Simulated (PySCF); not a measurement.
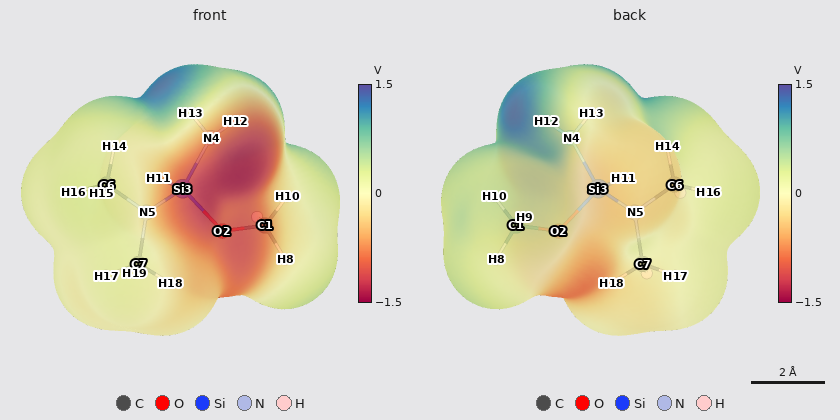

Figure. C₃H₁₂N₂OSi. The molecular electrostatic potential painted on the density surface at 0.001 e/bohr³, seen from the front and from behind; the colour scale runs from red (negative) to blue (positive).

Geometry: GFN2-xTB.

Method: CAM-B3LYP/def2-SVPD, SCF density, gas phase (PySCF 2.14.0).

```yaml
atoms:
  - { symbol: C, position_ang: [2.5565, -1.3132, 0.5058] }
  - { symbol: O, position_ang: [1.1890, -1.0692, 0.4596] }
  - { symbol: Si, position_ang: [0.4833, 0.1751, -0.3092] }
  - { symbol: N, position_ang: [1.2016, 1.6710, 0.1734] }
  - { symbol: N, position_ang: [-1.1215, 0.1648, 0.2832] }
  - { symbol: C, position_ang: [-2.0587, 1.1477, -0.1838] }
  - { symbol: C, position_ang: [-1.7691, -1.0480, 0.7147] }
  - { symbol: H, position_ang: [2.7271, -2.1772, 1.1499] }
  - { symbol: H, position_ang: [2.9479, -1.5286, -0.4925] }
  - { symbol: H, position_ang: [3.0940, -0.4523, 0.9102] }
  - { symbol: H, position_ang: [0.6125, -0.0557, -1.7657] }
  - { symbol: H, position_ang: [2.1768, 1.8164, -0.0286] }
  - { symbol: H, position_ang: [0.6988, 2.5284, 0.0228] }
  - { symbol: H, position_ang: [-1.5309, 2.0489, -0.4801] }
  - { symbol: H, position_ang: [-2.7660, 1.3998, 0.6120] }
  - { symbol: H, position_ang: [-2.6344, 0.7872, -1.0470] }
  - { symbol: H, position_ang: [-2.3514, -1.5077, -0.0942] }
  - { symbol: H, position_ang: [-1.0148, -1.7509, 1.0507] }
  - { symbol: H, position_ang: [-2.4504, -0.8274, 1.5417] }
```

Q: Which sites attract a positive test charge, and which a negative one?

A: A positive charge is drawn to the negative regions and a negative charge to the positive ones. The most negative region (about −1.4 V) lies over N4, the most positive (about +1.3 V) over H12 and H13. N4 is a likely acceptor of a hydrogen bond.

Q: What dipole moment does the calculation give?

A: Its dipole moment is 1.42 D.

Run time: the TDDFT CAM-B3LYP/def2-SVPD run behind this (19 atoms in its input) needed 95 s on one thread of Arm Neoverse V2, with a peak memory of 1.2 GiB. The host was shared, so the time is rough.
